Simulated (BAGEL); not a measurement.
**doublet C3H7NO+ at 3 levels**

We compute a comparison of 3 runs (UHF/STO-3G, UHF/3-21G, ROHF/6-31G*) of doublet C3H7NO+. 

The results are computed with BAGEL 1.2.2.

1 further run of the same task is left out (set aside as unsound or not needed). Runs told in other sessions of the task aren't counted.

**1. The molecule**

C3H7NO+: 12 atoms, total charge +1, spin state doublet. SMILES of the parent species: `CN(C)C=O`. Geometry: relaxed at PBE0-D4/def2-TZVP. This is one conformer, not always the lowest. That shape belongs to the parent species and isn't relaxed for this state.

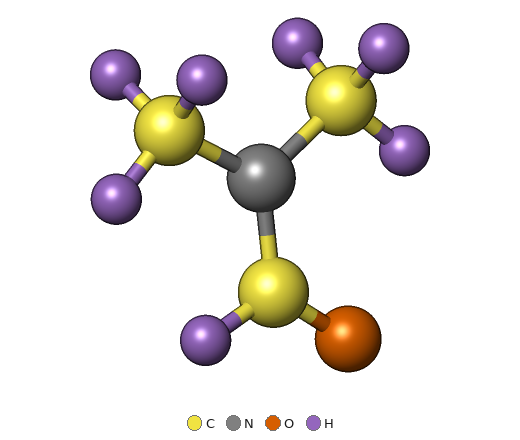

The structure, seen from a chosen angle (carbon yellow, nitrogen grey, oxygen orange, hydrogen purple).

**2. The energy at UHF/STO-3G (density fitting with cc-pvqz-jkfit) (run 1)**

Input file job.json:

```json
{ "bagel": [

{
  "title": "molecule",
  "basis": "sto-3g",
  "df_basis": "cc-pvqz-jkfit",
  "angstrom": "true",
  "geometry": [
    { "atom": "C", "xyz": [      -1.241570,      -0.325000,       0.464820 ] },
    { "atom": "N", "xyz": [       0.012870,       0.145170,      -0.061240 ] },
    { "atom": "C", "xyz": [       1.140280,      -0.742280,      -0.008870 ] },
    { "atom": "C", "xyz": [       0.110330,       1.387660,      -0.586990 ] },
    { "atom": "O", "xyz": [      -0.789600,       2.192680,      -0.668500 ] },
    { "atom": "H", "xyz": [      -1.979020,       0.466830,       0.346660 ] },
    { "atom": "H", "xyz": [      -1.146260,      -0.577460,       1.525860 ] },
    { "atom": "H", "xyz": [      -1.577290,      -1.217370,      -0.073320 ] },
    { "atom": "H", "xyz": [       1.375440,      -1.021620,       1.023860 ] },
    { "atom": "H", "xyz": [       2.013580,      -0.250280,      -0.439540 ] },
    { "atom": "H", "xyz": [       0.947230,      -1.660410,      -0.574230 ] },
    { "atom": "H", "xyz": [       1.134020,       1.602090,      -0.948530 ] }
  ]
},

{ "title": "uhf", "charge": 1, "nopen": 1 },

{ "title": "print", "file": "orbitals.molden", "orbitals": "true" }

]}
```

Command:

```bash
$ BAGEL_NUM_THREADS=1 BAGEL job.json > job.out
```

The program printed:

```text
* using 1 threads per process

  ===============================================================
  ===============================================================

  *** Geometry ***

  { "atom" : "C", "xyz" : [     -2.346227,     -0.614161,      0.878382 ] },
  { "atom" : "N", "xyz" : [      0.024321,      0.274332,     -0.115727 ] },
  { "atom" : "C", "xyz" : [      2.154817,     -1.402706,     -0.016762 ] },
  { "atom" : "C", "xyz" : [      0.208493,      2.622297,     -1.109250 ] },
  { "atom" : "O", "xyz" : [     -1.492128,      4.143565,     -1.263282 ] },
  { "atom" : "H", "xyz" : [     -3.739806,      0.882181,      0.655092 ] },
[... 4 lines of this table left out ...]
  { "atom" : "H", "xyz" : [      1.790005,     -3.137720,     -1.085137 ] },
  { "atom" : "H", "xyz" : [      2.142987,      3.027511,     -1.792462 ] },

  Number of auxiliary basis functions:      887

  Since a DF basis is specified, we compute 2- and 3-index integrals:
    o Being stored without compression. Storage requirement is 0.007 GB

  Number of basis functions:       32
  Number of electrons      :       40

    * METHOD: MOLECULE                             0.85

  *** Open-shell HF ***

  === Nuclear Repulsion ===
   182.5889573406

      * DIIS with orbital gradients will be used.

  === UHF iteration (sto-3g) ===
      0       -243.35057781          0.05389126           0.10
      1       -243.48401313          0.04441396           0.10
      2       -243.57121224          0.02910796           0.10
      3       -243.63329057          0.00272001           0.11
      4       -243.64238292          0.00131946           0.10
      5       -243.64735977          0.00102028           0.10
[... 14 lines of this table left out ...]
     20       -243.65336692          0.00000001           0.10
     21       -243.65336692          0.00000001           0.10
    * SCF iteration converged.

    * S^2 (UHF) is 1.0409

    * Permanent dipole moment:
           (   -0.548027,     0.963022,    -0.239188) a.u.

    * METHOD: UHF                                  2.34

    * METHOD: PRINT                                0.00

  ===============================================================
```

Run time: 3.3 s. Hardware: 1 thread of Arm Neoverse V1, shared host; peak memory 0.087 GiB.

**3. The energy at UHF/3-21G (density fitting with cc-pvqz-jkfit) (run 2)**

Input file hf.json:

```json
{ "bagel" : [

{
  "title" : "molecule",
  "basis" : "3-21g",
  "df_basis" : "cc-pvqz-jkfit",
  "angstrom" : true,
  "geometry" : [
    { "atom" : "C", "xyz" : [   -1.241570,   -0.325000,    0.464820 ] },
    { "atom" : "N", "xyz" : [    0.012870,    0.145170,   -0.061240 ] },
    { "atom" : "C", "xyz" : [    1.140280,   -0.742280,   -0.008870 ] },
    { "atom" : "C", "xyz" : [    0.110330,    1.387660,   -0.586990 ] },
    { "atom" : "O", "xyz" : [   -0.789600,    2.192680,   -0.668500 ] },
    { "atom" : "H", "xyz" : [   -1.979020,    0.466830,    0.346660 ] },
    { "atom" : "H", "xyz" : [   -1.146260,   -0.577460,    1.525860 ] },
    { "atom" : "H", "xyz" : [   -1.577290,   -1.217370,   -0.073320 ] },
    { "atom" : "H", "xyz" : [    1.375440,   -1.021620,    1.023860 ] },
    { "atom" : "H", "xyz" : [    2.013580,   -0.250280,   -0.439540 ] },
    { "atom" : "H", "xyz" : [    0.947230,   -1.660410,   -0.574230 ] },
    { "atom" : "H", "xyz" : [    1.134020,    1.602090,   -0.948530 ] }
  ]
},
{ "title" : "uhf", "charge" : 1, "nopen" : 1 },
{ "title" : "print", "file" : "orbitals.molden", "orbitals" : true }

]}
```

Command:

```bash
$ BAGEL_NUM_THREADS=1 BAGEL hf.json > hf.out
```

The program printed:

```text
* using 1 threads per process

  ===============================================================
  ===============================================================

  *** Geometry ***

  { "atom" : "C", "xyz" : [     -2.346227,     -0.614161,      0.878382 ] },
  { "atom" : "N", "xyz" : [      0.024321,      0.274332,     -0.115727 ] },
  { "atom" : "C", "xyz" : [      2.154817,     -1.402706,     -0.016762 ] },
  { "atom" : "C", "xyz" : [      0.208493,      2.622297,     -1.109250 ] },
  { "atom" : "O", "xyz" : [     -1.492128,      4.143565,     -1.263282 ] },
  { "atom" : "H", "xyz" : [     -3.739806,      0.882181,      0.655092 ] },
[... 4 lines of this table left out ...]
  { "atom" : "H", "xyz" : [      1.790005,     -3.137720,     -1.085137 ] },
  { "atom" : "H", "xyz" : [      2.142987,      3.027511,     -1.792462 ] },

  Number of auxiliary basis functions:      887

  Since a DF basis is specified, we compute 2- and 3-index integrals:
    o Being stored without compression. Storage requirement is 0.025 GB

  Number of basis functions:       59
  Number of electrons      :       40

    * METHOD: MOLECULE                             0.86

  *** Open-shell HF ***

  === Nuclear Repulsion ===
   182.5889573406

      * DIIS with orbital gradients will be used.

  === UHF iteration (3-21g) ===
      0       -245.08819210          0.04783464           0.19
      1       -245.18020558          0.04472275           0.19
      2       -245.22315940          0.03841405           0.20
      3       -245.31463717          0.00274287           0.19
      4       -245.32140737          0.00148549           0.19
      5       -245.32589235          0.00091836           0.20
[... 17 lines of this table left out ...]
     23       -245.33173617          0.00000002           0.19
     24       -245.33173617          0.00000001           0.20
    * SCF iteration converged.

    * S^2 (UHF) is 0.9942

    * Permanent dipole moment:
           (   -0.756926,     1.306365,    -0.320854) a.u.

    * METHOD: UHF                                  5.11

    * METHOD: PRINT                                0.01

  ===============================================================
```

Run time: 6.3 s. Hardware: 1 thread of Arm Neoverse V1, shared host; peak memory 0.13 GiB.

**4. A single-point energy at ROHF/6-31G(d) (density fitting with cc-pvqz-jkfit, spherical functions) (run 3)**

Input file job.json:

```json
{ "bagel" : [

{
  "title" : "molecule",
  "basis" : "6-31gs.json",
  "df_basis" : "cc-pvqz-jkfit",
  "angstrom" : true,
  "geometry" : [
    { "atom" : "C", "xyz" : [   -1.241570,   -0.325000,    0.464820 ] },
    { "atom" : "N", "xyz" : [    0.012870,    0.145170,   -0.061240 ] },
    { "atom" : "C", "xyz" : [    1.140280,   -0.742280,   -0.008870 ] },
    { "atom" : "C", "xyz" : [    0.110330,    1.387660,   -0.586990 ] },
    { "atom" : "O", "xyz" : [   -0.789600,    2.192680,   -0.668500 ] },
    { "atom" : "H", "xyz" : [   -1.979020,    0.466830,    0.346660 ] },
    { "atom" : "H", "xyz" : [   -1.146260,   -0.577460,    1.525860 ] },
    { "atom" : "H", "xyz" : [   -1.577290,   -1.217370,   -0.073320 ] },
    { "atom" : "H", "xyz" : [    1.375440,   -1.021620,    1.023860 ] },
    { "atom" : "H", "xyz" : [    2.013580,   -0.250280,   -0.439540 ] },
    { "atom" : "H", "xyz" : [    0.947230,   -1.660410,   -0.574230 ] },
    { "atom" : "H", "xyz" : [    1.134020,    1.602090,   -0.948530 ] }
  ]
},
{
  "title" : "rohf",
  "charge" : 1,
  "nopen" : 1
},
{
  "title" : "print",
  "file" : "orbitals.molden",
  "orbitals" : true
}

]}
```

The basis set 6-31G* is read from a file made from the Basis Set Exchange's data (not shown).

Command:

```bash
$ BAGEL_NUM_THREADS=1 BAGEL job.json > job.out
```

The program printed:

```text
* using 1 threads per process

  ===============================================================
  ===============================================================

  *** Geometry ***

  { "atom" : "C", "xyz" : [     -2.346227,     -0.614161,      0.878382 ] },
  { "atom" : "N", "xyz" : [      0.024321,      0.274332,     -0.115727 ] },
  { "atom" : "C", "xyz" : [      2.154817,     -1.402706,     -0.016762 ] },
  { "atom" : "C", "xyz" : [      0.208493,      2.622297,     -1.109250 ] },
  { "atom" : "O", "xyz" : [     -1.492128,      4.143565,     -1.263282 ] },
  { "atom" : "H", "xyz" : [     -3.739806,      0.882181,      0.655092 ] },
[... 4 lines of this table left out ...]
  { "atom" : "H", "xyz" : [      1.790005,     -3.137720,     -1.085137 ] },
  { "atom" : "H", "xyz" : [      2.142987,      3.027511,     -1.792462 ] },

  Number of auxiliary basis functions:      887

  Since a DF basis is specified, we compute 2- and 3-index integrals:
    o Being stored without compression. Storage requirement is 0.050 GB

  Number of basis functions:       84
  Number of electrons      :       40

    * METHOD: MOLECULE                             0.98

  *** Open-shell HF ***

  === Nuclear Repulsion ===
   182.5889573406

      * DIIS with orbital gradients will be used.

  === ROHF iteration (6-31gs.json) ===
      0       -246.42055322          0.03947847           0.30
      1       -246.53415886          0.03381146           0.30
      2       -246.57294616          0.02878328           0.29
      3       -246.67195734          0.00262313           0.29
      4       -246.67414229          0.00139400           0.29
      5       -246.67524586          0.00061888           0.30
[... 12 lines of this table left out ...]
     18       -246.67592473          0.00000002           0.30
     19       -246.67592474          0.00000001           0.30
    * SCF iteration converged.

    * S^2 (ROHF) is 0.7500

    * Permanent dipole moment:
           (   -0.885838,     1.569213,    -0.391873) a.u.

    * METHOD: ROHF                                 6.26

    * METHOD: PRINT                                0.02

  ===============================================================
```

Run time: 7.5 s. Hardware: 1 thread of Arm Neoverse V1, shared host; peak memory 0.18 GiB.

**5. The series**

| run | level | energy (Eh) | ⟨S²⟩ | wall time |
| --- | --- | --- | --- | --- |
| 1 | UHF/STO-3G (density fitting with cc-pvqz-jkfit) | -243.653367 | 1.041 | 3.3 s |
| 2 | UHF/3-21G (density fitting with cc-pvqz-jkfit) | -245.331736 | 0.994 | 6.3 s |
| 3 | ROHF/6-31G* (density fitting with cc-pvqz-jkfit, spherical functions) | -246.675925 | 0.750 | 7.5 s |

**6. What came out**

| quantity | value |
| --- | --- |
| run 3: total energy | -246.67592 Eh |
| run 3: ⟨S²⟩ | 0.750 |

In run 1 the basis is minimal, so the values are rough. Spin contamination of the reference: run 1 ⟨S²⟩ = 1.04, run 2 ⟨S²⟩ = 0.99. All runs together took 17 s, the longest 7.5 s.
